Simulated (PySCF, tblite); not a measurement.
# C₅H₁₀AsNO₂: geometry, infrared bands and NMR shifts

Wanted: the infrared bands and NMR shifts of C₅H₁₀AsNO₂ (`[H]/N=C\[C@H](C[AsH2])C(=O)OC`), by calculation.

Programs: tblite 0.8.0 and PySCF 2.14.0, with density-fitted response routines of our own. Each step states its level of theory. These are calculated values for one molecule in the gas phase, unless marked as measured. Atoms count from 0, in the outputs and in this text.

## 1. Starting geometry

19 atoms, charge 0, multiplicity 1; geometry from: force field or distance geometry start.

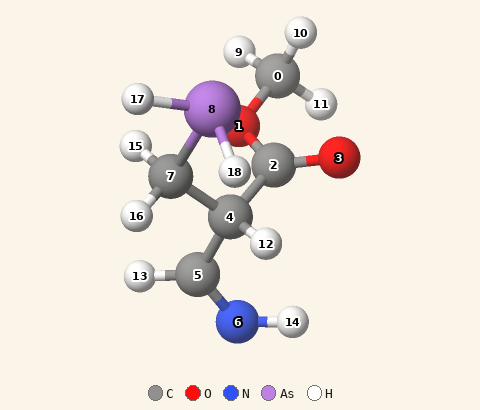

As it starts; carbon grey, oxygen red, nitrogen blue, arsenic purple, hydrogen white, atoms numbered.

## 2. Geometry optimisation with GFN2-xTB

Job settings and geometry (Å):

```
{"job": {"kind": "relax", "xc": "GFN2-xTB", "basis": "xTB"}, "charge": 0, "multiplicity": 1}
C      2.967300     0.401100     0.115000
O      1.603600     0.277000    -0.320700
C      0.661300    -0.440000     0.427000
O      0.964300    -0.991900     1.499900
C     -0.761300    -0.529900    -0.075400
C     -0.775600    -1.207600    -1.433300
N     -0.485200    -2.451400    -1.552300
C     -1.390200     0.871400    -0.170800
As    -1.578900     1.686500     1.614600
H      3.514900     1.005200    -0.623700
H      2.994900     0.917000     1.097500
H      3.427100    -0.601200     0.198900
H     -1.376700    -1.138700     0.627700
H     -1.023300    -0.644200    -2.325600
H     -0.242800    -3.021900    -0.727900
H     -0.787700     1.537200    -0.806000
H     -2.410300     0.790200    -0.617800
H     -2.536500     2.798500     1.066900
H     -2.774600     0.751800     1.998400
```

Run with:

```
> OMP_NUM_THREADS=1 python probes_run.py task.json out
```

One launch serves the whole session: the jobs run in the order shown.

The program printed:

```text
step      E/eV     max force
  0    -793.79737    3.252
  1    -793.95046    3.488
  2    -794.10693    0.709
  3    -794.15750    0.533
  4    -794.21060    0.808
  5    -794.22606    0.552
  6    -794.24571    0.413
  7    -794.26713    0.381
  8    -794.27543    0.225
  9    -794.28191    0.162
 10    -794.28521    0.143
 11    -794.28831    0.153
 12    -794.29177    0.227
 13    -794.29661    0.281
 14    -794.30158    0.218
 15    -794.30551    0.199
 16    -794.30817    0.130
 17    -794.31014    0.110
 18    -794.31187    0.106
 19    -794.31347    0.111
 20    -794.31494    0.112
 21    -794.31654    0.145
 22    -794.31843    0.164
 23    -794.32039    0.128
 24    -794.32221    0.128
 25    -794.32412    0.136
 26    -794.32653    0.135
 27    -794.32943    0.151
 28    -794.33220    0.143
 29    -794.33442    0.137
 30    -794.33644    0.123
 31    -794.33859    0.139
 32    -794.34060    0.103
 33    -794.34206    0.080
 34    -794.34317    0.082
 35    -794.34433    0.089
 36    -794.34575    0.111
 37    -794.34734    0.112
 38    -794.34897    0.126
 39    -794.35076    0.119
 40    -794.35308    0.144
 41    -794.35611    0.151
 42    -794.35969    0.149
 43    -794.36343    0.161
 44    -794.36701    0.172
 45    -794.36975    0.206
 46    -794.37373    0.137
 47    -794.37732    0.106
 48    -794.37954    0.113
 49    -794.38248    0.129
 50    -794.38571    0.135
 51    -794.38940    0.156
 52    -794.39237    0.162
 53    -794.39483    0.138
 54    -794.39726    0.126
 55    -794.39906    0.137
 56    -794.40055    0.100
 57    -794.40158    0.067
 58    -794.40258    0.072
 59    -794.40397    0.088
 60    -794.40537    0.099
 61    -794.40675    0.108
 62    -794.40822    0.087
 63    -794.40988    0.086
 64    -794.41175    0.117
 65    -794.41366    0.132
 66    -794.41532    0.119
 67    -794.41651    0.084
 68    -794.41723    0.068
 69    -794.41768    0.062
 70    -794.41798    0.052
 71    -794.41830    0.044
 72    -794.41865    0.046
 73    -794.41905    0.050
 74    -794.41940    0.046
 75    -794.41971    0.037
 76    -794.42001    0.034
 77    -794.42031    0.046
 78    -794.42061    0.045
 79    -794.42089    0.040
 80    -794.42112    0.028
 81    -794.42132    0.028
 82    -794.42154    0.033
 83    -794.42185    0.052
 84    -794.42224    0.058
 85    -794.42271    0.052
 86    -794.42326    0.060
 87    -794.42390    0.076
 88    -794.42462    0.093
 89    -794.42534    0.106
 90    -794.42599    0.094
 91    -794.42660    0.079
 92    -794.42688    0.158
 93    -794.42778    0.083
 94    -794.42839    0.094
 95    -794.42948    0.055
 96    -794.42993    0.053
 97    -794.43083    0.064
 98    -794.43130    0.106
 99    -794.43159    0.067
100    -794.43176    0.037
101    -794.43195    0.045
102    -794.43213    0.033
103    -794.43240    0.026
104    -794.43249    0.031
105    -794.43264    0.027
106    -794.43274    0.024
107    -794.43286    0.025
108    -794.43295    0.025
109    -794.43302    0.014
110    -794.43307    0.015
111    -794.43311    0.014
112    -794.43315    0.020
113    -794.43319    0.020
114    -794.43322    0.018
115    -794.43326    0.015
116    -794.43331    0.014
117    -794.43336    0.015
118    -794.43341    0.016
119    -794.43348    0.019
120    -794.43355    0.018
121    -794.43364    0.023
122    -794.43376    0.027
123    -794.43393    0.033
124    -794.43418    0.038
125    -794.43449    0.046
126    -794.43475    0.053
127    -794.43492    0.036
128    -794.43502    0.047
129    -794.43506    0.038
130    -794.43515    0.016
131    -794.43520    0.018
132    -794.43522    0.006
```

The steps of the relaxation: (not every step is listed)

```csv
step,energy from step 0 (eV),largest force (eV/Å)
0,0.0000,3.2523
1,-0.1531,3.4879
2,-0.3096,0.7092
3,-0.3601,0.5330
4,-0.4132,0.8084
5,-0.4287,0.5523
6,-0.4483,0.4126
7,-0.4698,0.3815
8,-0.4781,0.2254
19,-0.5161,0.1110
30,-0.5391,0.1235
41,-0.5587,0.1507
52,-0.5950,0.1619
63,-0.6125,0.0855
74,-0.6220,0.0465
85,-0.6253,0.0516
96,-0.6326,0.0533
107,-0.6355,0.0250
118,-0.6360,0.0158
127,-0.6376,0.0362
128,-0.6377,0.0468
129,-0.6377,0.0383
130,-0.6378,0.0161
131,-0.6378,0.0184
132,-0.6378,0.0063
```

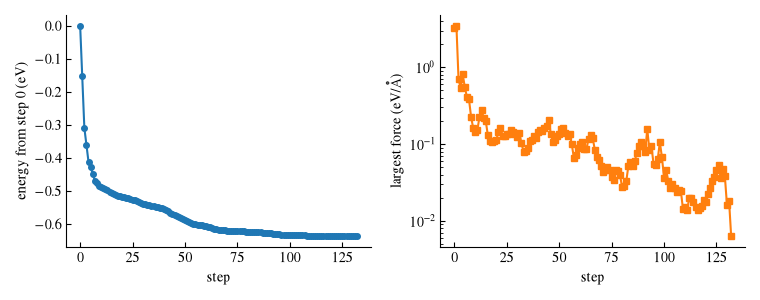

Energy and force, step by step.

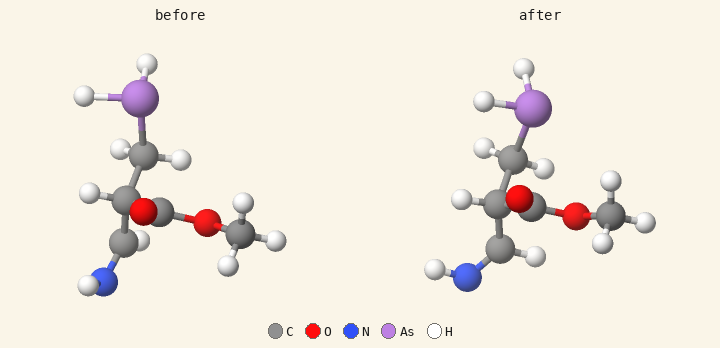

Before and after, at one scale.

Distances of close pairs at the start and the end, largest changes first:

```csv
bond,before (Å),after (Å),change (Å)
O1–C2,1.400,1.331,-0.070
As8–H18,1.565,1.498,-0.068
As8–H17,1.566,1.508,-0.059
C2–O3,1.244,1.204,-0.040
C5–N6,1.283,1.251,-0.032
C7–H16,1.117,1.093,-0.024
C7–As8,1.972,1.993,+0.022
C4–H12,1.115,1.097,-0.019
```

The next job starts from the end point, and lists it.

## 3. Harmonic vibrations with GFN2-xTB

Job settings and geometry (Å):

```
{"job": {"kind": "ir", "xc": "GFN2-xTB", "basis": "xTB"}, "charge": 0, "multiplicity": 1}
C      2.683861     0.667222     0.296596
O      1.445113     0.278161    -0.284926
C      0.637791    -0.430230     0.500385
O      0.905624    -0.751009     1.629358
C     -0.698088    -0.706956    -0.156192
C     -0.526662    -1.362418    -1.498082
N     -0.960347    -2.473402    -1.874280
C     -1.391407     0.658032    -0.275933
As    -0.971484     1.756607     1.333646
H      3.198453     1.260651    -0.454360
H      2.502727     1.256361     1.199341
H      3.269537    -0.215382     0.559659
H     -1.258696    -1.358832     0.524475
H      0.041430    -0.784953    -2.222622
H     -1.487686    -2.998979    -1.176997
H     -1.003860     1.183957    -1.154161
H     -2.467336     0.525122    -0.411430
H     -2.192847     2.627971     1.183520
H     -1.735928     0.877328     2.274542
```

The program printed:

```text
mode    cm-1     km/mol
  1      43.1      3.13
  2      51.6      0.26
  3      63.0      2.57
  4      97.6      1.99
  5     102.2      0.78
  6     156.8      4.17
  7     168.4      2.63
  8     187.3      1.65
  9     241.4      1.51
 10     270.1     11.50
 11     301.2     16.08
 12     417.5      3.68
 13     480.5      8.44
 14     591.1     55.44
 15     635.0      5.47
 16     658.8      0.89
 17     705.0     31.48
 18     751.4     45.24
 19     780.3     18.45
 20     848.1     62.48
 21     888.1     34.33
 22    1008.6      6.23
 23    1012.7    127.62
 24    1047.7      3.77
 25    1059.3      6.94
 26    1082.7     24.29
 27    1102.7     55.51
 28    1122.0      1.61
 29    1140.4    236.06
 30    1149.1     19.57
 31    1203.2    112.98
 32    1225.3    160.88
 33    1268.7     10.44
 34    1285.0      6.56
 35    1330.8     60.37
 36    1384.7     11.42
 37    1436.3      7.45
 38    1445.7      0.87
 39    1454.2      4.41
 40    1736.2    393.46
 41    1759.4    213.68
 42    1901.1    767.49
 43    1964.6    621.76
 44    2926.4      1.36
 45    2932.9     59.49
 46    2948.4     24.93
 47    2965.3     12.21
 48    2990.3     11.39
 49    3008.0     33.66
 50    3047.6      5.69
 51    3308.8     16.92
```

The strongest bands and the atoms that carry them (share of the mass-weighted mode):

| cm⁻¹ | km/mol | atoms |
| --- | --- | --- |
| 1013 | 127.6 | H18 48 %, H17 47 % |
| 1140 | 236.1 | H14 16 %, O1 14 %, C2 13 %, H16 11 % |
| 1203 | 113.0 | H15 27 %, H16 26 %, C7 12 % |
| 1225 | 160.9 | C2 33 %, C4 15 %, O1 10 %, H13 10 % |
| 1736 | 393.5 | C5 39 %, N6 27 %, C2 20 %, O3 11 % |
| 1759 | 213.7 | C2 43 %, O3 25 %, C5 18 %, N6 12 % |
| 1901 | 767.5 | H17 98 % |
| 1965 | 621.8 | H18 98 % |

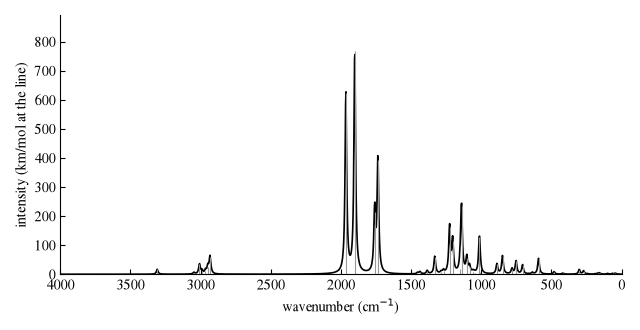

The infrared spectrum from these modes, unscaled. Lines are broadened to a width of 14 cm⁻¹ (Lorentzian).

## 4. NMR shieldings: PBE0/pcSseg-1

Same as in step 3 but for these lines:

```diff
@@ -1,2 +1,2 @@
-{"job": {"kind": "ir", "xc": "GFN2-xTB", "basis": "xTB"}, "charge": 0, "multiplicity": 1}
+{"job": {"kind": "nmr", "xc": "PBE0", "basis": "pcSseg-1"}, "charge": 0, "multiplicity": 1}
 C      2.683861     0.667222     0.296596
```

Method: GIAO PBE0/pcSseg-1 NMR shielding, non-relativistic, gas phase.

The program printed:

```text
coarse grid: 73432 points
cycle   1  E = -2636.4118426263  dE =  5.190e-01  |g| = 1.135e+00  |ddm| = 4.013e+00
cycle   2  E = -2636.0258271968  dE =  3.860e-01  |g| = 1.772e+00  |ddm| = 1.910e+00
cycle   3  E = -2636.5567924546  dE = -5.310e-01  |g| = 4.061e-01  |ddm| = 1.505e+00
cycle   4  E = -2636.5840616254  dE = -2.727e-02  |g| = 1.408e-01  |ddm| = 3.665e-01
cycle   5  E = -2636.5873791640  dE = -3.318e-03  |g| = 3.503e-02  |ddm| = 1.069e-01
cycle   6  E = -2636.5875684886  dE = -1.893e-04  |g| = 8.080e-03  |ddm| = 2.735e-02
cycle   7  E = -2636.5875792181  dE = -1.073e-05  |g| = 3.272e-03  |ddm| = 9.807e-03
cycle   8  E = -2636.5875815782  dE = -2.360e-06  |g| = 9.576e-04  |ddm| = 3.437e-03
final grid: 156248 points
cycle   9  E = -2636.5876330983  dE =  3.105e-07  |g| = 1.767e-03  |ddm| = 3.101e-03
cycle  10  E = -2636.5876314956  dE =  1.603e-06  |g| = 3.398e-03  |ddm| = 3.585e-03
cycle  11  E = -2636.5876337024  dE = -2.207e-06  |g| = 2.205e-04  |ddm| = 2.300e-03
cycle  12  E = -2636.5876337117  dE = -9.262e-09  |g| = 4.383e-05  |ddm| = 1.974e-04
cycle  13  E = -2636.5876337121  dE = -3.847e-10  |g| = 1.206e-05  |ddm| = 4.702e-05
converged SCF energy = -2636.5876337121

GIAO shielding tensors (ppm)
atom      isotropic    diamagn.    paramagn.     s11        s22        s33       span
  0 C      132.470     242.721    -110.251    102.480    117.266    177.664     75.185
  1 O      147.357     402.818    -255.462    -38.065    230.911    249.224    287.289
  2 C        9.981     255.442    -245.461    -87.630     40.775     76.798    164.428
  3 O     -130.469     403.505    -533.974   -412.795   -253.775    275.165    687.960
  4 C      122.757     249.970    -127.213    101.761    129.771    136.739     34.978
  5 C       12.591     251.074    -238.483   -100.211     26.465    111.518    211.730
  6 N      -97.319     319.465    -416.783   -426.317    -85.429    219.790    646.107
  7 C      167.833     248.784     -80.951    158.493    164.220    180.787     22.293
  8 As    1738.846    2875.156   -1136.310   1617.686   1681.779   1917.073    299.387
  9 H       27.932      27.952      -0.020     24.073     26.024     33.700      9.628
 10 H       27.529      28.527      -0.998     22.843     26.976     32.767      9.924
 11 H       27.802      27.884      -0.081     23.753     25.101     34.553     10.800
 12 H       28.987      34.492      -5.506     26.690     27.359     32.911      6.221
 13 H       23.816      29.811      -5.994     20.442     22.325     28.682      8.241
 14 H       20.824      33.577     -12.753     10.532     24.993     26.947     16.415
 15 H       30.061      31.207      -1.146     26.072     27.643     36.469     10.396
 16 H       29.418      30.876      -1.459     23.293     28.081     36.879     13.585
 17 H       28.535      28.960      -0.425     20.985     23.443     41.176     20.191
 18 H       28.888      30.257      -1.368     21.315     24.900     40.450     19.135
```

Run time: 99 s. Hardware: 1 thread of Arm Neoverse N1, shared host; peak memory 0.96 GiB.

Shifts follow as δ = σ(reference) − σ, with reference shieldings (ppm) from runs at the same level and on the same kind of geometry: 1H TMS 31.72, 13C TMS 186.9, 15N NH3 267.7, 17O H2O 336.1, 75As AsH3 1989. The references are single molecules in the gas phase, so shifts against H2O, NH3, PH3, H3PO4 or CFCl3 are not on the usual liquid scales and can be off by tens of ppm. Shifts against hydride references such as AlH4− lie on their own scale. Atoms listed in one row are averaged.

```csv
atoms,environment,σ (ppm),δ (ppm)
C2,"carbon bonded to C, 2 O",10.0,176.9
C5,"carbon bonded to C, N, H",12.6,174.3
C4,"carbon bonded to 3 C, H",122.8,64.2
C0,"carbon bonded to O, 3 H",132.5,54.5
C7,"carbon bonded to C, As, 2 H",167.8,19.1
H14,hydrogen on a nitrogen bonded to C,20.82,10.89
H13,"hydrogen on a carbon bonded to C, N",23.82,7.90
"H9, H10, H11",hydrogen on a carbon bonded to O,27.75,3.96
"H17, H18",hydrogen on an arsenic bonded to C,28.71,3.01
H12,hydrogen on a carbon bonded to 3 C,28.99,2.73
H16,"hydrogen on a carbon bonded to C, As",29.42,2.30
H15,"hydrogen on a carbon bonded to C, As",30.06,1.66
O3,oxygen bonded to C,-130.5,466.5
O1,oxygen bonded to 2 C,147.4,188.7
N6,"nitrogen bonded to C, H",-97.3,365.0
As8,"arsenic bonded to C, 2 H",1739,250
```

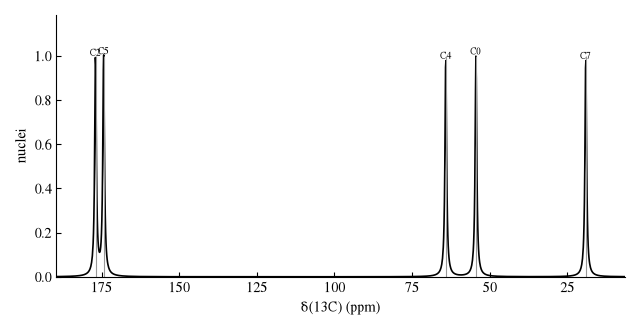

13C lines at the computed shifts, without couplings. Lines are broadened to a width of 0.63 ppm (Lorentzian).

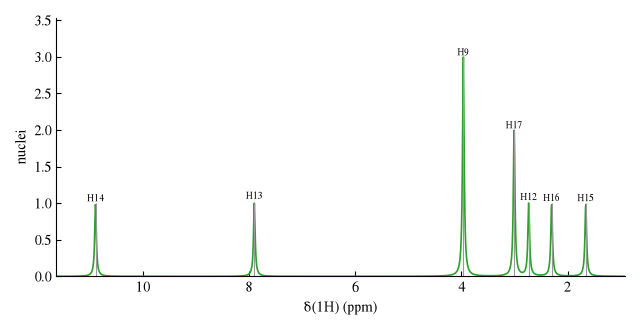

1H lines at the computed shifts, without couplings. Lines are broadened to a width of 0.04 ppm (Lorentzian).

Charges from the same density, by scheme (e):

| atoms | Mulliken | IAO | Hirshfeld | ESP fit |
| --- | --- | --- | --- | --- |
| C0 | -0.03 | -0.21 | -0.03 | -0.20 |
| O1 | -0.45 | -0.34 | -0.08 | -0.29 |
| C2 | 0.45 | 0.51 | 0.20 | 0.59 |
| O3 | -0.39 | -0.46 | -0.25 | -0.49 |
| C4 | -0.29 | -0.19 | -0.04 | -0.11 |
| C5 | 0.14 | 0.05 | 0.05 | 0.39 |
| N6 | -0.33 | -0.42 | -0.23 | -0.75 |
| C7 | -0.30 | -0.42 | -0.12 | -0.17 |
| As8 | -0.01 | 0.21 | 0.14 | -0.08 |

Mulliken charges:

C0 -0.03; O1 -0.45; C2 0.45; O3 -0.39; C4 -0.29; C5 0.14; N6 -0.33; C7 -0.30; As8 -0.01; H9 0.13; H10 0.13; H11 0.12; H12 0.15; H13 0.12; H14 0.16; H15 0.15; H16 0.16; H17 0.04; H18 0.06

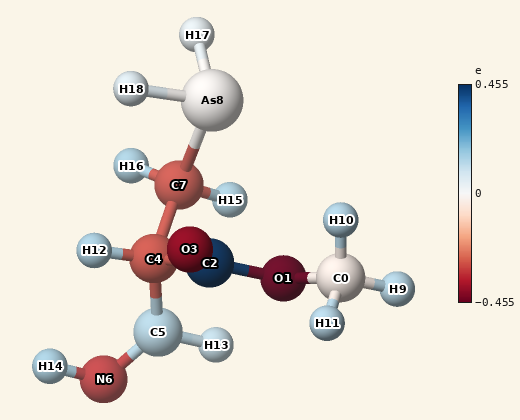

Mulliken charges, as colours on the atoms.

Mayer bond orders: C0–O1 0.87, O1–C2 1.08, C2–O3 1.92, C2–C4 0.94, C4–C5 0.96, C5–N6 2.06, C4–C7 0.96, C7–As8 0.99.

## 5. Results

| quantity | value |
| --- | --- |
| strongest single infrared mode (GFN2-xTB) | 1901 cm⁻¹, 767 km/mol |
| zero-point energy (GFN2-xTB) | 88.2 kcal/mol |
| 13C shifts against TMS (PBE0/pcSseg-1) | 176.9, 174.3, 64.2, 54.5, 19.1 ppm |
| 1H shifts against TMS (PBE0/pcSseg-1, means over atoms taken as alike) | 10.89, 7.90, 3.96, 3.01, 2.73, 2.30, 1.66 ppm |
| 17O shifts against H2O (PBE0/pcSseg-1) | 466.5, 188.7 ppm |
| 15N shifts against NH3 (PBE0/pcSseg-1) | 365.0 ppm |
| 75As shifts against AsH3 (PBE0/pcSseg-1) | 250 ppm |

The optimisation took 132 steps and gained 0.638 eV; among the close pairs (by a distance rule), O1–C2 changed most, from 1.400 to 1.331 Å. No mode is imaginary among the 51: a minimum at this level. The strongest single mode, at 1901 cm⁻¹, moves mainly H17. Unscaled tight-binding wavenumbers are off by several per cent, some by more. Its intensities can rank the bands wrongly. At PBE0/pcSseg-1: Shielding is most anisotropic at O3 (span 688 ppm, paramagnetic term -534 ppm). Spin-orbit coupling is left out, which matters for shieldings and couplings at and beside the heavy atoms.
